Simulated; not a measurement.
# MgAs3: which structure is lowest

2 trial structures of MgAs3 are relaxed, then compared.

Computed with an electronic-structure code (DFT PBE, scalar-relativistic, plane waves, PAW, unless a step's input says otherwise).

1 further run of the same task is left out (it didn't finish).

## 1. The starting structure

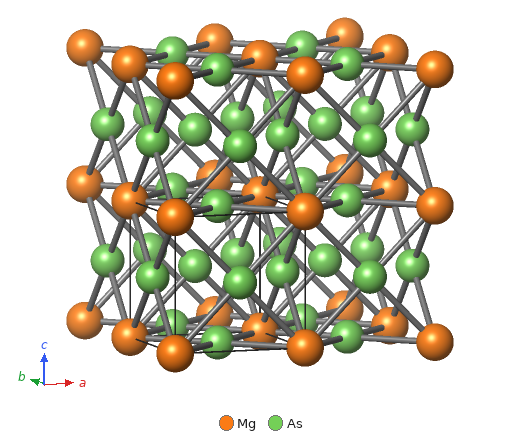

The starting structure, seen slightly off an axis (magnesium orange, arsenic green). 2×2×2 cells are drawn. Atoms on the faces are drawn again on the opposite ones.

Structure file:

```
Mg As
1.0
     4.29474    0.00000    0.00000
     0.00000    4.29474    0.00000
     0.00000    0.00000    4.29474
Mg As
1 3
Cartesian
  0.0000 0.0000 0.0000
  0.0000 2.1474 2.1474
  2.1474 0.0000 2.1474
  2.1474 2.1474 0.0000
```

This is candidate A: Cu3Au (L1_2) type (Pm-3m, No. 221).

## 2. Probe: one point at the start (candidate A)

input.yaml

```yaml
crystal:
  lattice:
    - [4.2947410701, 0.0, 0.0]
    - [0.0, 4.2947410701, 0.0]
    - [0.0, 0.0, 4.2947410701]
  atoms:
    - { symbol: Mg, position: [0.0, 0.0, 0.0] }
    - { symbol: As, position: [0.0, 0.5, 0.5] }
    - { symbol: As, position: [0.5, 0.0, 0.5] }
    - { symbol: As, position: [0.5, 0.5, 0.0] }
basis:
  ecutwfc: 420
kpoints:
  mp_grid: { grid: [4, 4, 4] }
hamiltonian:
  xc: pbe
scf:
  occupations: { method: gaussian, width: 0.1 }
  lower_state_search: "off"
output:
  forces: true
  stress: true
  eigenvalues: true
```

Started as:

```
> dft run input.yaml --threads 1 --pin off --max-ram 2560MiB --backend cpu --events-out ev --progress --plain --runs-dir out
```

Log (excerpt; [...] marks lines left out):

```text
Warning: RAYON_NUM_THREADS=1 ignored (pool sized by the plan → 1); use --threads N
[...]
Pseudopotentials: kind: paw
Pseudopotential: Mg, paw, valence charge 10, recommended cutoff 420 eV (normal), Mg.paw
Pseudopotential: As, paw, valence charge 15, recommended cutoff 420 eV (normal), As.paw
Functional definition: PBE
[...]
Crystal: 4 atoms, lattice volume = 79.216 Å³
Basis set: ecut = 420 eV, 1551 PW (Γ), exchange–correlation on 60×60×60 points (8 copies of the dense FFT grid, shifted against one another)
Bands: 33, of which v1, the nominal top of the filled ones, is band 28 counted from 1 (27 counted from 0)
Symmetry: 48 space group operations
Space group: Pm-3m (ITA 221), of the structure as read, at distance tolerance 4.3e-5 Å
[...]
SCF converged after 7 iterations
Free energy (F): -16491.786372 eV
[...]
E sigma→0 (E₀):  -16491.783796 eV
Entropy (-TS):   -0.005151 eV (-1.288 meV/atom)
Fermi energy:    10.545582 eV
[...]
--- Forces (eV/Å), atoms counted from 1 ---
  atom   1  Mg    -0.00000000     0.00000000     0.00000000
  atom   2  As     0.00000000     0.00000000    -0.00000000
  atom   3  As     0.00000000    -0.00000000     0.00000000
  atom   4  As    -0.00000000    -0.00000000    -0.00000000
[...]
--- Stress (GPa, compression-positive) ---
       -0.989631       0.000000       0.000000
        0.000000      -0.989631       0.000000
        0.000000       0.000000      -0.989631
  P = ⅓ Tr σ = -0.9896 GPa (-9.896 kbar)
--- Band table (eV; the first three rows and the last of 10) ---
[...]
```

Run time: 2 s. Hardware: 1 thread of Arm Neoverse V1, shared host; peak memory 0.31 GiB.

The probe gives pressure -1.0 GPa, largest force 0.00 eV/Å, gap on this mesh none (metal). By this gap the next run takes a mesh of 12×12×12.

## 3. Full relaxation (candidate A)

Changes to input.yaml since step 2:

```diff
@@ -13,3 +13,3 @@
 kpoints:
-  mp_grid: { grid: [4, 4, 4] }
+  mp_grid: { grid: [12, 12, 12] }
 hamiltonian:
@@ -18,3 +18,2 @@
   occupations: { method: gaussian, width: 0.1 }
-  lower_state_search: "off"
 output:
@@ -23 +22,6 @@
   eigenvalues: true
+relax:
+  adjacent_minimum: "off"
+  f_tol: 0.01
+  max_steps: 80
+  cell: { stress_tol: 0.05 }
```

Started as:

```
> dft run input.yaml --threads 1 --pin off --max-ram 2560MiB --backend cpu --events-out ev --progress --plain --runs-dir out
```

Log:

```text
Warning: RAYON_NUM_THREADS=1 ignored (pool sized by the plan → 1); use --threads N
Engine: dft, aarch64-unknown-linux-gnu
[... 4 set-up lines as earlier in the session ...]
  parameter kappa = 0.804
  parameter beta = 0.06672455060314922
  exchange = pbe_x(kappa = kappa, mu = beta*pi^2/3)
  correlation = pbe_c(beta = beta)
Crystal: 4 atoms, lattice volume = 79.216 Å³
Basis set: ecut = 420 eV, 1551 PW (Γ), exchange–correlation on 60×60×60 points (8 copies of the dense FFT grid, shifted against one another)
Bands: 33, of which v1, the nominal top of the filled ones, is band 28 counted from 1 (27 counted from 0)
[... 2 set-up lines as earlier in the session ...]
k-points: 84 of 1728
Non-local potential: Mg, projectors of the file, l = 0: 3, l = 1: 2, l = 2: 1
Non-local potential: As, projectors of the file, l = 0: 2, l = 1: 2, l = 2: 3, l = 3: 1
PAW form: soft (Blöchl's): semilocal exchange-correlation on the pseudo side does not see the compensation charge
PAW one-centre angular grid: Mg, 110 points (default); XC on 64 Gauss nodes
PAW one-centre angular grid: As, 590 points (default); XC on 64 Gauss nodes
Initial density: superposition of atomic densities (neutral atoms: chi_scale 0, normalization atom), corrected by the library's trained network
Initial wavefunctions: pseudopotential atomic-orbital guess
Functional: x = pbe(κ = 0.804, μ = 0.2195149727645171), c = pbe(β = 0.06672455060314922)
SCF iter   1: F=—  HF=-16491.756287 eV  |F-HF|=—  |Δ(HF+E_count)|=         —  Δρ=1.83e-3  dr2=6.44e-3  ethr=1.77e-3  ⟨swp⟩=5.7  Hψ=10517  notcnv=0
preconditioner: auto → Kerker (q_TF=auto, 2.567 Å⁻¹)  [metal: Δε(μ)=0.017 eV  Ē_g=8.357 eV  σ=0.100 eV  W_gap=0.10  n_scr=26 (ndim 8)  ℏωp=17.2 eV  f_vac=0.000  D(μ)=1.93/eV (n_scr^D=18)]
SCF iter   2: F=—  HF=-16491.754001 eV  |F-HF|=—  |Δ(HF+E_count)|=   2.29e-3  Δρ=1.16e-3  dr2=2.94e-3  ethr=1.17e-5  ⟨swp⟩=2.0  Hψ=4727  notcnv=0
SCF iter   3: F=—  HF=-16491.753292 eV  |F-HF|=—  |Δ(HF+E_count)|=   7.09e-4  Δρ=2.62e-4  dr2=1.30e-4  ethr=5.34e-6  ⟨swp⟩=2.0  Hψ=3585  notcnv=0
SCF iter   4: F=—  HF=-16491.753232 eV  |F-HF|=—  |Δ(HF+E_count)|=   6.09e-5  Δρ=1.80e-4  dr2=2.27e-5  ethr=2.36e-7  ⟨swp⟩=2.2  Hψ=4266  notcnv=0
SCF iter   5: F=—  HF=-16491.753279 eV  |F-HF|=—  |Δ(HF+E_count)|=   4.75e-5  Δρ=4.39e-5  dr2=1.17e-6  ethr=4.12e-8  ⟨swp⟩=2.0  Hψ=4993  notcnv=0
SCF iter   6: F=—  HF=-16491.753277 eV  |F-HF|=—  |Δ(HF+E_count)|=   1.75e-6  Δρ=1.20e-5  dr2=7.37e-8  ethr=1.82e-10  ⟨swp⟩=6.1  Hψ=13850  notcnv=0
SCF iter   7: F=-16491.753277 eV  HF=-16491.753277 eV  |F-HF|=1.03e-8  |Δ(HF+E_count)|=   1.64e-7  Δρ=3.65e-6  dr2=9.72e-9  ethr=1.34e-10  ⟨swp⟩=4.9  Hψ=10377  notcnv=0
SCF 1 converged in 7 iterations: F = -16491.753277 eV  dr2 = 9.72e-9
relax step   1: F+E_penalty+E_count = -16491.75327713 eV  Δ(F+E_penalty+E_count) = +0.000e0 eV  max|allowed force component| = 6.048e-30 eV/Å  Δτ_max = 0.0000 Å  P = -1.036 GPa  Ω = 79.216 Å³  (7 SCF iters, dr2 threshold 1.00e-7 eV, accepted)
Crystal: 4 atoms, lattice volume = 77.334 Å³
Basis set: ecut = 420 eV, 1503 PW (Γ), exchange–correlation on 60×60×60 points (8 copies of the dense FFT grid, shifted against one another)
Initial density: handed on by an earlier stage of this run
Initial wavefunctions: those handed on with the density
iter 1 solved again at ethr=1.52e-6 eV; its pass at ethr=3.10e-3 eV (dr2=8.36e-4 eV) is discarded
SCF iter   1: F=—  HF=-16491.756540 eV  |F-HF|=—  |Δ(HF+E_count)|=         —  Δρ=6.17e-4  dr2=8.39e-4  ethr=1.52e-6  ⟨swp⟩=1.9  Hψ=13591  notcnv=0
preconditioner: auto → Kerker (q_TF=auto, 2.578 Å⁻¹)  [metal: Δε(μ)=0.027 eV  Ē_g=8.473 eV  σ=0.100 eV  W_gap=0.15  n_scr=26 (ndim 8)  ℏωp=17.4 eV  f_vac=0.000  D(μ)=2.00/eV (n_scr^D=18)]
SCF iter   2: F=—  HF=-16491.756345 eV  |F-HF|=—  |Δ(HF+E_count)|=   1.95e-4  Δρ=4.11e-4  dr2=3.91e-4  ethr=1.52e-6  ⟨swp⟩=1.2  Hψ=2786  notcnv=0
SCF iter   3: F=—  HF=-16491.756259 eV  |F-HF|=—  |Δ(HF+E_count)|=   8.65e-5  Δρ=9.27e-5  dr2=1.15e-5  ethr=7.10e-7  ⟨swp⟩=2.0  Hψ=3405  notcnv=0
SCF iter   4: F=—  HF=-16491.756257 eV  |F-HF|=—  |Δ(HF+E_count)|=   1.99e-6  Δρ=3.65e-5  dr2=1.18e-6  ethr=2.10e-8  ⟨swp⟩=2.3  Hψ=5022  notcnv=0
SCF iter   5: F=-16491.756256 eV  HF=-16491.756256 eV  |F-HF|=2.19e-7  |Δ(HF+E_count)|=   1.08e-7  Δρ=1.49e-5  dr2=1.84e-7  ethr=7.27e-10  ⟨swp⟩=6.2  Hψ=12320  notcnv=0
SCF 2 converged in 5 iterations: F = -16491.756256 eV  dr2 = 1.84e-7
relax step   2: F+E_penalty+E_count = -16491.75625621 eV  Δ(F+E_penalty+E_count) = -2.979e-3 eV  max|allowed force component| = 4.339e-30 eV/Å  Δτ_max = 0.0000 Å  P = +0.601 GPa  Ω = 77.334 Å³  energy of the carried Pulay correction = +2.246e-4 eV  (5 SCF iters, dr2 threshold 4.00e-7 eV, accepted)
Crystal: 4 atoms, lattice volume = 78.014 Å³
iter 1 solved again at ethr=2.03e-7 eV; its pass at ethr=3.10e-3 eV (dr2=1.11e-4 eV) is discarded
SCF iter   1: F=—  HF=-16491.757414 eV  |F-HF|=—  |Δ(HF+E_count)|=         —  Δρ=2.28e-4  dr2=1.14e-4  ethr=2.03e-7  ⟨swp⟩=2.1  Hψ=12429  notcnv=0
preconditioner: auto → Kerker (q_TF=auto, 2.574 Å⁻¹)  [metal: Δε(μ)=0.015 eV  Ē_g=8.432 eV  σ=0.100 eV  W_gap=0.09  n_scr=26 (ndim 8)  ℏωp=17.3 eV  f_vac=0.000  D(μ)=1.97/eV (n_scr^D=18)]
SCF iter   2: F=—  HF=-16491.757426 eV  |F-HF|=—  |Δ(HF+E_count)|=   1.26e-5  Δρ=1.49e-4  dr2=5.10e-5  ethr=2.03e-7  ⟨swp⟩=1.2  Hψ=2787  notcnv=0
SCF iter   3: F=—  HF=-16491.757410 eV  |F-HF|=—  |Δ(HF+E_count)|=   1.59e-5  Δρ=3.51e-5  dr2=2.10e-6  ethr=9.27e-8  ⟨swp⟩=2.0  Hψ=3385  notcnv=0
SCF iter   4: F=-16491.757410 eV  HF=-16491.757410 eV  |F-HF|=2.24e-8  |Δ(HF+E_count)|=   6.20e-7  Δρ=1.37e-5  dr2=1.66e-7  ethr=7.27e-10  ⟨swp⟩=5.6  Hψ=11792  notcnv=0
SCF 3 converged in 4 iterations: F = -16491.757410 eV  dr2 = 1.66e-7
relax step   3: F+E_penalty+E_count = -16491.75740978 eV  Δ(F+E_penalty+E_count) = -1.154e-3 eV  max|allowed force component| = 3.714e-30 eV/Å  Δτ_max = 0.0000 Å  P = -0.014 GPa  Ω = 78.014 Å³  energy of the carried Pulay correction = +1.428e-4 eV  (4 SCF iters, dr2 threshold 4.00e-7 eV, accepted)
Initial wavefunctions: pseudopotential atomic-orbital guess (no wavefunctions were taken with the density)
iter 1 solved again at ethr=1.11e-8 eV; its pass at ethr=3.10e-3 eV (dr2=6.08e-6 eV) is discarded
SCF iter   1: F=—  HF=-16491.757234 eV  |F-HF|=—  |Δ(HF+E_count)|=         —  Δρ=1.60e-5  dr2=1.96e-7  ethr=1.11e-8  ⟨swp⟩=3.7  Hψ=18546  notcnv=0
preconditioner: auto → Kerker (q_TF=auto, 2.574 Å⁻¹)  [metal: Δε(μ)=0.017 eV  Ē_g=8.431 eV  σ=0.100 eV  W_gap=0.10  n_scr=26 (ndim 8)  ℏωp=17.3 eV  f_vac=0.000  D(μ)=1.99/eV (n_scr^D=18)]
SCF iter   2: F=—  HF=-16491.757273 eV  |F-HF|=—  |Δ(HF+E_count)|=   3.89e-5  Δρ=1.14e-5  dr2=1.12e-7  ethr=3.56e-10  ⟨swp⟩=2.0  Hψ=5061  notcnv=0
SCF iter   3: F=—  HF=-16491.757273 eV  |F-HF|=—  |Δ(HF+E_count)|=   2.39e-9  Δρ=3.84e-6  dr2=1.97e-8  ethr=2.04e-10  ⟨swp⟩=2.0  Hψ=3444  notcnv=0
SCF iter   4: F=—  HF=-16491.757273 eV  |F-HF|=—  |Δ(HF+E_count)|=   4.40e-9  Δρ=1.15e-6  dr2=2.28e-9  ethr=3.58e-11  ⟨swp⟩=2.0  Hψ=4410  notcnv=0
SCF iter   5: F=—  HF=-16491.757273 eV  |F-HF|=—  |Δ(HF+E_count)|=  1.38e-10  Δρ=2.92e-7  dr2=1.10e-10  ethr=4.15e-12  ⟨swp⟩=2.1  Hψ=3582  notcnv=0
SCF iter   6: F=-16491.757273 eV  HF=-16491.757273 eV  |F-HF|=1.09e-11  |Δ(HF+E_count)|=  2.91e-11  Δρ=6.91e-8  dr2=5.05e-12  ethr=1.00e-12  ⟨swp⟩=4.6  Hψ=9993  notcnv=0
SCF 4 converged in 6 iterations: F = -16491.757273 eV  dr2 = 5.05e-12
relax step   4: F+E_penalty+E_count = -16491.75727273 eV  Δ(F+E_penalty+E_count) = +1.371e-4 eV  max|allowed force component| = 1.479e-30 eV/Å  Δτ_max = 0.0000 Å  P = -0.015 GPa  Ω = 78.014 Å³  stress off target by 1.51e-2 GPa  SCF on the basis re-selected at this cell (its energy is not comparable with the rows above)  (6 SCF iters)
basis re-selected at this cell: Δ(F+E_penalty+E_count) = +1.371e-4 eV, ΔP = -0.001 GPa vs the last step (what re-selecting the basis moved, of the pressure what is left beyond the Pulay correction that the steps carried, after the strain that the cell walked since its last selection, with what the two solves' SCF thresholds leave and, on support functions, any second-order correction that the steps lacked; it is no measure of the basis error at this ecutwfc). This SCF's stress stands 1.51e-2 GPa from its target on what of the cell is left free (relax.cell.stress_tol is 5.00e-2 GPa) and its largest allowed force component is 1.48e-30 eV/Å (relax.f_tol is 1.00e-2 eV/Å): within both
SCF converged after 6 iterations
Free energy (F): -16491.757273 eV
Harris-Foulkes:  -16491.757273 eV  (|F-HF|=1.09e-11)
Internal energy: -16491.747347 eV  (E = F + TS)
E sigma→0 (E₀):  -16491.752310 eV
Entropy (-TS):   -0.009925 eV (-2.481 meV/atom)
Fermi energy:    10.887917 eV
--- Per-component energies (eV) ---
  E_band       = -992.442172
  E_kinetic    = 382.484384
  E_local      = -6107.297585  (includes V_loc(G=0)·N_el)
  E_nonlocal   = -1917.987545
  E_hartree    = 3126.828335
  E_xc         = -267.054853
  E_vxc        = -275.507901  (∫ρ·V_xc dr)
  E_paw        = -5795.112504  (= ΣΔE_a)
  E_vpaw       = 672.209967  (= ΣTr[D̂ρ^β])
  E_aug_tail   = 0.000017  (compensation charges beyond the density's cutoff)
  E_ewald      = -5913.607597
  E_smearing   = -0.009925  (= −TS)
  E_closure    = 0.000000  (closes the sum)
  Σ components = -16491.757273   (vs F -16491.757273, Δ=0.00e0)
--- Forces (eV/Å), atoms counted from 1 ---
  atom   1  Mg    -0.00000000     0.00000000     0.00000000
  atom   2  As     0.00000000    -0.00000000     0.00000000
  atom   3  As    -0.00000000    -0.00000000     0.00000000
  atom   4  As    -0.00000000    -0.00000000    -0.00000000
  max |Σ_I F_I| component: 1.31e-30 eV/Å
--- Stress (GPa, compression-positive) ---
       -0.015078      -0.000000       0.000000
       -0.000000      -0.015078      -0.000000
        0.000000      -0.000000      -0.015078
  P = ⅓ Tr σ = -0.0151 GPa (-0.151 kbar)
--- Band table (eV; the first three rows and the last of 84) ---
  k-point 0: bands = ["-65.8395", "-32.5947", "-32.5947", "-32.5947", "-25.1222", "-25.1108", "-25.1108", "-25.1108", "-25.0954", "-25.0954", "-25.0630", "-25.0630", "-25.0630", "-25.0501", "-25.0501", "-25.0452", "-25.0452", "-25.0452", "-25.0241", "-3.1892", "2.1299", "2.1299", "6.1547", "6.1547", "6.1547", "10.5029", "11.4981", "11.4981", "11.4981", "13.6861", "13.6861", "13.6861", "16.0622"]
  k-point 1: bands = ["-65.8395", "-32.5947", "-32.5947", "-32.5947", "-25.1218", "-25.1108", "-25.1100", "-25.1100", "-25.0958", "-25.0954", "-25.0638", "-25.0638", "-25.0630", "-25.0501", "-25.0497", "-25.0453", "-25.0453", "-25.0453", "-25.0245", "-3.1408", "1.9235", "2.1475", "6.2051", "6.2051", "6.3151", "10.6863", "11.2705", "11.3689", "11.3689", "13.3503", "13.5213", "13.5213", "16.2388"]
  k-point 2: bands = ["-65.8395", "-32.5948", "-32.5947", "-32.5947", "-25.1206", "-25.1107", "-25.1077", "-25.1077", "-25.0969", "-25.0954", "-25.0662", "-25.0662", "-25.0630", "-25.0500", "-25.0486", "-25.0454", "-25.0453", "-25.0453", "-25.0256", "-2.9968", "1.4099", "2.1966", "6.3545", "6.3545", "6.7006", "10.7541", "10.9688", "10.9688", "11.2126", "12.6341", "13.2907", "13.2907", "16.5554"]
  k-point 83: bands = ["-65.8395", "-32.5951", "-32.5951", "-32.5951", "-25.1087", "-25.1087", "-25.1087", "-25.0873", "-25.0873", "-25.0873", "-25.0871", "-25.0871", "-25.0871", "-25.0564", "-25.0409", "-25.0409", "-25.0350", "-25.0350", "-25.0350", "0.3298", "0.3298", "0.3298", "4.3807", "5.3840", "5.3840", "5.3840", "9.4658", "14.9203", "14.9203", "14.9237", "14.9237", "14.9237", "20.7520"]
--- Relaxed structure (3 steps of the walk, 3 accepted, 1 SCFs on fresh bases) ---
  F+E_penalty+E_count = -16491.75727273 eV   max|allowed force component| = 1.479e-30 eV/Å   (the final SCF, on the basis selected at the relaxed cell)
  cell:  # Å, volume = 78.0141 Å³
    - [4.272915681240095, -4.81482486096809e-34, -3.851859888774472e-34]
    - [-4.81482486096809e-34, 4.272915681240095, -1.925929944387236e-34]
    - [-3.209883240645393e-34, -1.925929944387236e-34, 4.272915681240095]
  atoms:
    - { symbol: Mg, position: [-6.876066643349489e-34, 4.4843912891407457e-35, -1.4947970963803034e-35] }
    - { symbol: As, position: [5.381269546969274e-34, 0.5, 0.5] }
    - { symbol: As, position: [0.5, -3.4380333216746756e-34, 0.5] }
    - { symbol: As, position: [0.5, 0.5, -1.494797096380198e-35] }
```

It took 54 s on 1 thread of Arm Neoverse V1, shared host; peak memory 0.44 GiB.

Step by step:

| step | E - E(step 1) (eV/cell) | largest force component (eV/Å) | pressure (GPa) | volume (Å³) |
| --- | --- | --- | --- | --- |
| 1 | 0.0000 | 0.0000 | -1.04 | 79.22 |
| 2 | -0.0030 | 0.0000 | 0.60 | 77.33 |
| 3 | -0.0041 | 0.0000 | -0.01 | 78.01 |
| 4 | -0.0040 | 0.0000 | -0.02 | 78.01 |

Step 1 is the start. Step 4 repeats the geometry before it on a plane-wave basis chosen anew for that cell, so its energy need not be comparable with the rows above.

|  | before | after | change |
| --- | --- | --- | --- |
| a (Å) | 4.295 | 4.273 | -0.5 % |
| b (Å) | 4.295 | 4.273 | -0.5 % |
| c (Å) | 4.295 | 4.273 | -0.5 % |
| volume (Å³/atom) | 19.80 | 19.50 | -1.5 % |
| shortest distance (Å) | 3.037 | 3.021 | -0.5 % |
| space group (0.01 Å) | Pm-3m | Pm-3m | same |

The run keeps the 48 symmetry operations of the start, so it could not have lowered the symmetry.

## 4. Candidate B: A15 type (Pm-3n, No. 223)

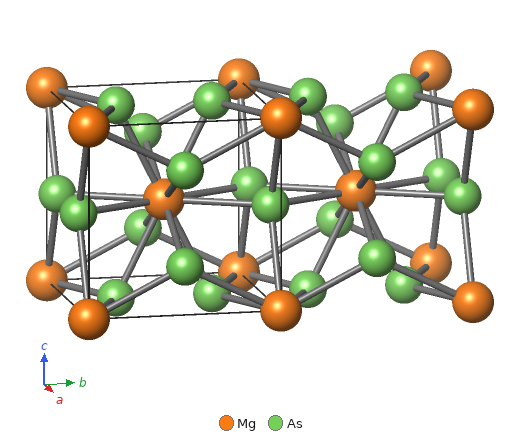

The start of candidate B, seen slightly off an axis (magnesium orange, arsenic green); 1×2×1 cells, with atoms on the faces drawn twice.

```
Mg As
1.0
     5.51785    0.00000    0.00000
     0.00000    5.51785    0.00000
     0.00000    0.00000    5.51785
Mg As
2 6
Direct
  0.00000 0.00000 0.00000
  0.50000 0.50000 0.50000
  0.00000 0.50000 0.25000
  0.00000 0.50000 0.75000
  0.25000 0.00000 0.50000
  0.75000 0.00000 0.50000
  0.50000 0.75000 0.00000
  0.50000 0.25000 0.00000
```

## 5. A first look at the start (candidate B)

input.yaml

```yaml
crystal:
  lattice:
    - [5.5178499435, 0.0, 0.0]
    - [0.0, 5.5178499435, 0.0]
    - [0.0, 0.0, 5.5178499435]
  atoms:
    - { symbol: Mg, position: [0.0, 0.0, 0.0] }
    - { symbol: Mg, position: [0.5, 0.5, 0.5] }
    - { symbol: As, position: [0.0, 0.5, 0.25] }
    - { symbol: As, position: [0.0, 0.5, 0.75] }
    - { symbol: As, position: [0.25, 0.0, 0.5] }
    - { symbol: As, position: [0.75, 0.0, 0.5] }
    - { symbol: As, position: [0.5, 0.75, 0.0] }
    - { symbol: As, position: [0.5, 0.25, 0.0] }
basis:
  ecutwfc: 420
kpoints:
  mp_grid: { grid: [4, 4, 4] }
hamiltonian:
  xc: pbe
scf:
  occupations: { method: gaussian, width: 0.1 }
  lower_state_search: "off"
output:
  forces: true
  stress: true
  eigenvalues: true
```

Started as:

```
> dft run input.yaml --threads 1 --pin off --max-ram 2560MiB --backend cpu --events-out ev --progress --plain --runs-dir out
```

Log (excerpt; [...] marks lines left out):

```text
Warning: RAYON_NUM_THREADS=1 ignored (pool sized by the plan → 1); use --threads N
[...]
[... 4 set-up lines as earlier in the session ...]
[...]
Crystal: 8 atoms, lattice volume = 168.000 Å³
[...]
  atom   5  As    -0.00000000    -0.00000000     0.00000000
  atom   6  As    -0.00000000     0.00000000     0.00000000
  atom   7  As    -0.00000000    -0.00000000     0.00000000
  atom   8  As    -0.00000000     0.00000000     0.00000000
[...]
--- Stress (GPa, compression-positive) ---
       -3.213944       0.000000       0.000000
        0.000000      -3.213944       0.000000
        0.000000       0.000000      -3.213944
  P = ⅓ Tr σ = -3.2139 GPa (-32.139 kbar)
--- Band table (eV; the first three rows and the last of 10) ---
[...]
```

It took 7.7 s on 1 thread of Arm Neoverse V1, shared host; peak memory 0.42 GiB.

Read-out: pressure -3.2 GPa, largest force 0.00 eV/Å, gap on this mesh none (metal). By this gap the next run takes a mesh of 8×8×8.

(Part 1 of 3 ends here.)
